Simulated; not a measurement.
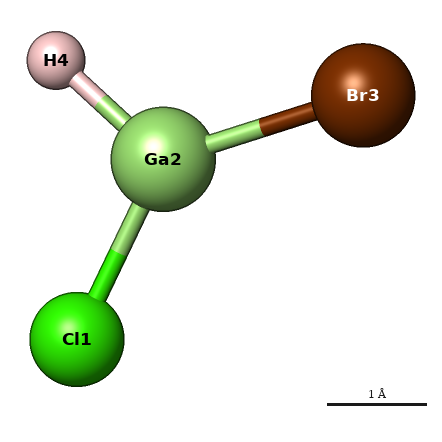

Source: calculation with the program.

Orthographic view with a scale bar. Geometry: moved along internal coordinates away from the minimum.

Write Cartesian coordinates in Å in the frame of the picture: x to the right, y up, z towards the viewer, origin at the mean of the atomic positions.

```xyz
4
BrClGaH
Cl  -0.90  -1.79  -0.32
Ga  -0.02   0.04  -0.01
Br   2.02   0.69   0.76
H   -1.11   1.05  -0.44
```

The PBE-D4/def2-TZVPP run behind this (4 atoms in its input) took 0.95 s of wall time on 4 threads (processor not recorded). The program was a development build.
